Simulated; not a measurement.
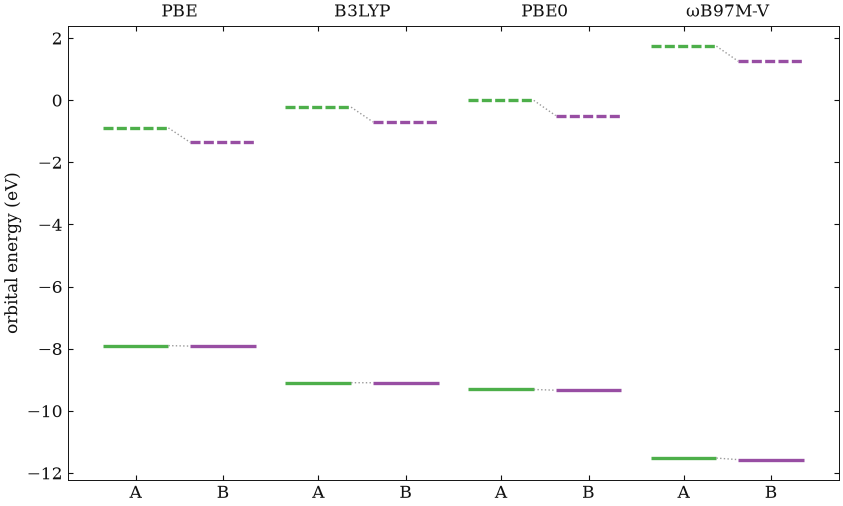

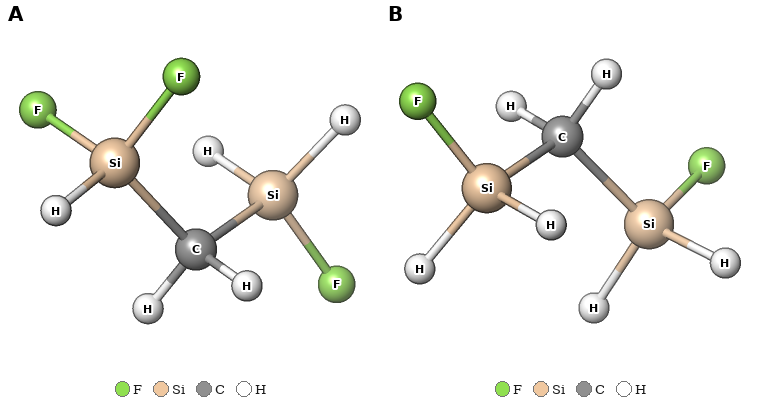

One change: A, CH₅F₃Si₂ (SMILES F[SiH2]C[SiH](F)F), becomes B, CH₆F₂Si₂ (SMILES F[SiH2]C[SiH2]F). F on Si is replaced by H. HOMO (solid) and LUMO (dashed) computed in def2-TZVPP at PBE0-D4/def2-TZVP geometries, both minima by their frequencies, gas phase. Empty levels above zero depend strongly on the basis.

What does the change do to HOMO and LUMO?

PBE: the HOMO falls by 0.02 eV, the LUMO falls by 0.47 eV, and the separation goes from 7.01 to 6.55 eV. B3LYP: the HOMO hardly moves, the LUMO falls by 0.48 eV, and the separation goes from 8.87 to 8.39 eV. PBE0: the HOMO falls by 0.02 eV, the LUMO falls by 0.49 eV, and the separation goes from 9.31 to 8.84 eV. ωB97M-V: the HOMO falls by 0.05 eV, the LUMO falls by 0.49 eV, and the separation goes from 13.26 to 12.82 eV.

Do the functionals agree on the effect?

They agree on the direction for both levels; the HOMO shift lies between −0.05 and 0.00 eV and the LUMO shift between −0.49 and −0.47 eV, while the separations themselves differ by up to 6.3 eV between functionals.

Note: one conformer of each flexible molecule.
